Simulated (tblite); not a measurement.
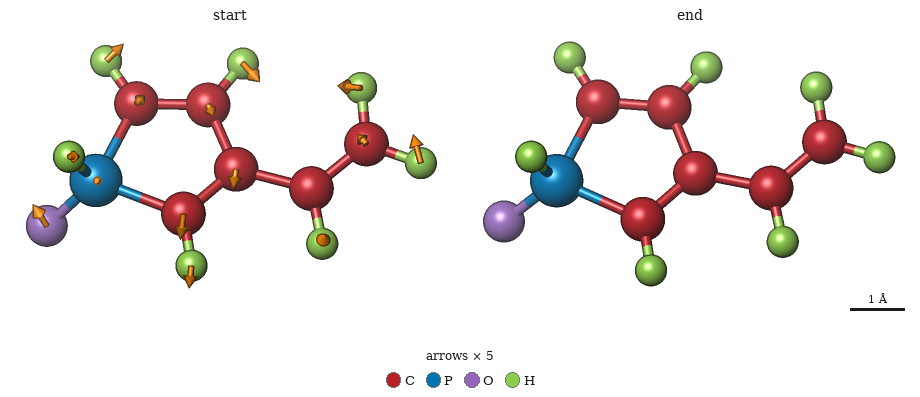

The structure of C6H7OP before (left) and after (right) a relaxation, at one scale. The orange arrows give the displacements, 5 times their true length.

Style: ball-and-stick. Shown at a tilt.

Level of theory: GFN2-xTB geometry optimisation, gas phase in tblite. 

**What changed between the two?**

An H atom moves most after the best rigid fit: 0.12 Å. By element the largest moves are H 0.12 Å, O 0.11 Å, C 0.10 Å, P 0.03 Å. Among the contacts that change: O–P 1.507 → 1.463 Å, C–P 1.772 → 1.810 Å, C–C 1.465 → 1.451 Å, C–P 1.789 → 1.802 Å. Among the angles between lasting bonds that change: C–C–C 127.7° → 123.0°, P–C–C 113.0° → 109.1°, C–C–P 113.0° → 109.8°. The energy falls by 17.1 kJ/mol in 46 geometry steps. Cost: 0.23 s on 1 thread of Arm Neoverse V2, on a shared host.
